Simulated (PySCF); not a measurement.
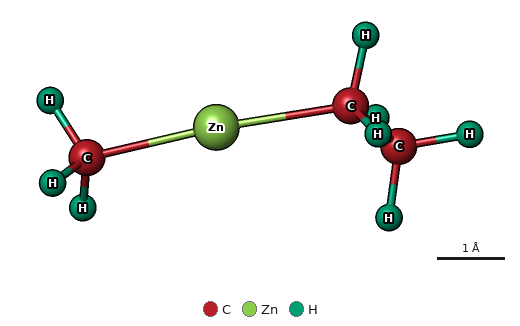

**Figure 1.** The structure as given in the input (ball-and-stick view, seen at a tilt). Sticks mark near contacts.

**C3H8Zn: geometry relaxation**

C3H8Zn, SMILES C[CH2][Zn][CH3], computed with PBE0-D3(BJ)/def2-SVP geometry optimisation, gas phase (PySCF 2.14.0).

Input file
```
{"job": {"xc": "PBE0", "basis": "def2-SVP", "d3": "d3bj", "grid": 2, "kind": "geom"}, "charge": 0, "multiplicity": 1}
C     -1.186818     1.182695     1.212178
C     -0.625938    -0.237356     1.318205
Zn     0.509401    -0.706068    -0.339854
C      1.551360    -0.887003    -2.100862
H     -1.792644     1.420829     2.089740
H     -0.389695     1.922933     1.152247
H     -1.820852     1.293793     0.332990
H     -1.462357    -0.928981     1.431923
H     -0.043942    -0.312031     2.238128
H      1.696963     0.085535    -2.563497
H      2.534487    -1.322918    -1.950450
H      1.030036    -1.511428    -2.820748
```

The first line tells a small driver script what to run in PySCF; the rest is the geometry in Å.

Machine: 1 CPU thread, shared host.

Launched with:
```bash
OMP_NUM_THREADS=1 python <driver script> task.json out
```

Log
```
step   0  E = -1897.77403213  max force = 0.024947
step   1  E = -1897.78061040  max force = 0.004868
step   2  E = -1897.78090091  max force = 0.004203
step   3  E = -1897.78100294  max force = 0.000920
step   4  E = -1897.78103106  max force = 0.000648
step   5  E = -1897.78104360  max force = 0.000864
step   6  E = -1897.78104869  max force = 0.000384
optimisation converged
```

Trajectory as extended XYZ (Å, eV, eV/Å), 7 frames, from step=0 to step=6
```
12
Properties=species:S:1:pos:R:3:forces:R:3 step=0 energy=-51641.06177
C    -1.1868    1.1827    1.2122    0.2313  -0.6009   0.0523
C    -0.6259   -0.2374    1.3182    0.5062   0.2165  -1.0641
Zn    0.5094   -0.7061   -0.3398   -0.0732   0.2354  -0.1206
C     1.5514   -0.8870   -2.1009   -0.7096   0.0430   1.2828
H    -1.7926    1.4208    2.0897   -0.2457   0.2085   0.2623
H    -0.3897    1.9229    1.1522    0.2351   0.3767  -0.0518
H    -1.8209    1.2938    0.3330   -0.2558   0.1712  -0.3203
H    -1.4624   -0.9290    1.4319   -0.2021  -0.4378  -0.0533
H    -0.0439   -0.3120    2.2381    0.3587  -0.1869   0.2642
H     1.6970    0.0855   -2.5635    0.0139   0.5403  -0.1385
H     2.5345   -1.3229   -1.9505    0.4982  -0.2315   0.1767
H     1.0300   -1.5114   -2.8207   -0.3569  -0.3345  -0.2896
12
Properties=species:S:1:pos:R:3:forces:R:3 step=1 energy=-51641.24077
C    -1.1857    1.1810    1.2106    0.0205  -0.0958   0.0509
C    -0.5810   -0.2275    1.2246   -0.0794   0.2503  -0.0980
Zn    0.4732   -0.5892   -0.3954    0.0499  -0.1447   0.0607
C     1.5150   -0.8982   -2.0218   -0.0764   0.1219   0.0242
H    -1.7841    1.3823    2.1161   -0.0197   0.0408   0.0031
H    -0.4098    1.9619    1.1627   -0.0133   0.0453  -0.0158
H    -1.8540    1.3328    0.3478   -0.0129   0.0494  -0.0109
H    -1.3990   -0.9633    1.3217    0.0896  -0.0982  -0.0154
H     0.0422   -0.3402    2.1293    0.0439  -0.1128  -0.0512
H     1.6988    0.0603   -2.5352    0.0213   0.0112  -0.0212
H     2.4984   -1.3524   -1.8227    0.0011  -0.0282   0.0555
H     0.9860   -1.5476   -2.7375   -0.0246  -0.0392   0.0180
12
Properties=species:S:1:pos:R:3:forces:R:3 step=2 energy=-51641.24868
C    -1.1898    1.1862    1.2142    0.0133  -0.1034   0.0619
C    -0.5774   -0.2207    1.2112   -0.0850   0.2161  -0.0471
Zn    0.4750   -0.5880   -0.3977    0.0228  -0.0613   0.0279
C     1.5117   -0.8981   -2.0164   -0.0074   0.0600  -0.0439
H    -1.7862    1.3812    2.1231   -0.0019   0.0054   0.0006
H    -0.4210    1.9751    1.1687    0.0025  -0.0018  -0.0077
H    -1.8634    1.3489    0.3566    0.0044   0.0004  -0.0046
H    -1.3794   -0.9747    1.3018    0.0190  -0.0328  -0.0033
H     0.0568   -0.3528    2.1054    0.0217  -0.0325  -0.0068
H     1.7031    0.0553   -2.5379    0.0120  -0.0202  -0.0051
H     2.4906   -1.3577   -1.8044   -0.0030  -0.0143   0.0165
H     0.9802   -1.5549   -2.7244    0.0016  -0.0157   0.0114
12
Properties=species:S:1:pos:R:3:forces:R:3 step=3 energy=-51641.25145
C    -1.1988    1.1916    1.2265   -0.0094  -0.0167   0.0310
C    -0.5779   -0.2065    1.1993   -0.0141   0.0473  -0.0227
Zn    0.4774   -0.5805   -0.4059    0.0000   0.0089  -0.0029
C     1.5158   -0.9028   -2.0207    0.0101   0.0018  -0.0212
H    -1.7910    1.3732    2.1412    0.0060  -0.0088  -0.0018
H    -0.4358    1.9867    1.1847    0.0007  -0.0078  -0.0011
H    -1.8783    1.3623    0.3749    0.0048  -0.0070   0.0015
H    -1.3676   -0.9744    1.2845   -0.0114  -0.0011   0.0019
H     0.0658   -0.3535    2.0848    0.0063   0.0046   0.0109
H     1.7187    0.0409   -2.5546    0.0025  -0.0148   0.0030
H     2.4887   -1.3692   -1.7945   -0.0022  -0.0037  -0.0028
H     0.9829   -1.5681   -2.7201    0.0067  -0.0026   0.0041
12
Properties=species:S:1:pos:R:3:forces:R:3 step=4 energy=-51641.25222
C    -1.2063    1.1962    1.2371   -0.0144   0.0205   0.0098
C    -0.5782   -0.1956    1.1907    0.0230  -0.0333  -0.0136
Zn    0.4788   -0.5709   -0.4152   -0.0100   0.0323  -0.0106
C     1.5210   -0.9091   -2.0260    0.0064  -0.0217   0.0073
H    -1.7942    1.3637    2.1572    0.0042  -0.0070  -0.0006
H    -0.4482    1.9961    1.1994    0.0007  -0.0043   0.0010
H    -1.8912    1.3723    0.3911    0.0014  -0.0050   0.0016
H    -1.3623   -0.9700    1.2729   -0.0103   0.0082   0.0024
H     0.0708   -0.3496    2.0719   -0.0030   0.0106   0.0072
H     1.7327    0.0267   -2.5693   -0.0004  -0.0017   0.0011
H     2.4896   -1.3800   -1.7902   -0.0006   0.0006  -0.0051
H     0.9875   -1.5799   -2.7195    0.0029   0.0008  -0.0005
12
Properties=species:S:1:pos:R:3:forces:R:3 step=5 energy=-51641.25256
C    -1.2119    1.2001    1.2450   -0.0089   0.0224  -0.0018
C    -0.5775   -0.1877    1.1835    0.0247  -0.0444  -0.0029
Zn    0.4791   -0.5606   -0.4238   -0.0096   0.0288  -0.0100
C     1.5251   -0.9153   -2.0294    0.0015  -0.0213   0.0159
H    -1.7959    1.3551    2.1695    0.0013  -0.0016  -0.0003
H    -0.4577    2.0038    1.2110    0.0002  -0.0007   0.0008
H    -1.9015    1.3798    0.4037   -0.0006  -0.0015   0.0009
H    -1.3591   -0.9652    1.2638   -0.0032   0.0061   0.0016
H     0.0745   -0.3451    2.0622   -0.0050   0.0056   0.0018
H     1.7436    0.0143   -2.5803   -0.0004   0.0036  -0.0015
H     2.4904   -1.3894   -1.7864    0.0003   0.0018  -0.0025
H     0.9909   -1.5898   -2.7187   -0.0003   0.0012  -0.0021
12
Properties=species:S:1:pos:R:3:forces:R:3 step=6 energy=-51641.25270
C    -1.2149    1.2030    1.2493   -0.0002   0.0069  -0.0053
C    -0.5766   -0.1831    1.1789    0.0088  -0.0197   0.0052
Zn    0.4784   -0.5521   -0.4300   -0.0042   0.0128  -0.0051
C     1.5273   -0.9202   -2.0307   -0.0012  -0.0085   0.0088
H    -1.7963    1.3505    2.1765   -0.0007   0.0020   0.0001
H    -0.4632    2.0089    1.2175    0.0002   0.0012  -0.0002
H    -1.9077    1.3847    0.4111   -0.0011   0.0007  -0.0002
H    -1.3572   -0.9618    1.2582    0.0015   0.0012   0.0001
H     0.0769   -0.3419    2.0563   -0.0025   0.0001  -0.0012
H     1.7505    0.0050   -2.5869    0.0005   0.0022  -0.0021
H     2.4903   -1.3961   -1.7826    0.0002   0.0009   0.0007
H     0.9924   -1.5969   -2.7173   -0.0011   0.0003  -0.0010
```

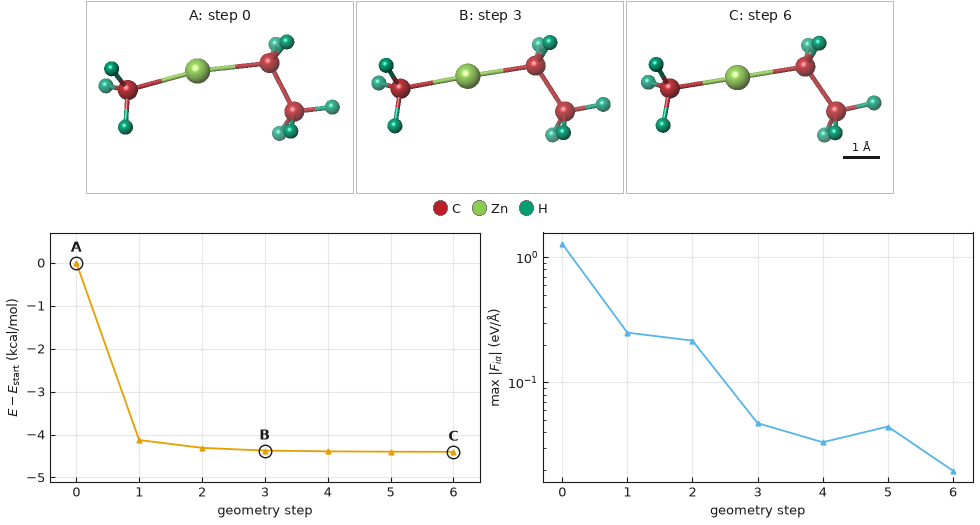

**Figure 2.** Frames of the relaxation (ball-and-stick view, seen at a tilt) above the curves, on which the letters mark them (steps are counted from 0).

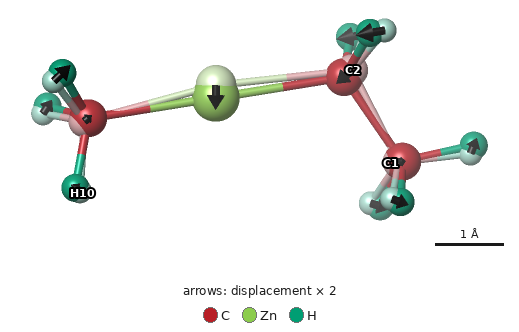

**Figure 3.** Start (faint) and end (solid) with the displacements as black arrows, magnified 2 times (ball-and-stick view, seen at a tilt). The two geometries are laid on each other by the best rigid fit. H9 moves most after the best rigid fit: 0.22 Å. Largest moves by element: H 0.22 Å, Zn 0.19 Å, C 0.16 Å. Among the contacts that change: Zn3–C4 2.054 → 1.949 Å, C2–Zn3 2.063 → 1.959 Å, C2–H8 1.091 → 1.105 Å, C1–H5 1.093 → 1.104 Å. Among the angles that change: C2–Zn3–C4 171.1° → 180.0°, C1–C2–Zn3 110.9° → 115.7°, Zn3–C2–H9 111.6° → 107.8°. After 6 geometry steps the energy has fallen by 4.40 kcal/mol. Largest force component: 1.3 eV/Å at the start, 0.02 eV/Å at the end. (Atoms are counted from 1 in the order of the input.)

Key numbers

```csv
quantity,value
outcome,converged
total energy,−1897.781049 hartree
dipole moment,0.12 D
point group,C1
wall time,79 s
peak memory,0.57 GiB
```

Hardware: one thread of Arm Neoverse N1. The machine was shared with other jobs.
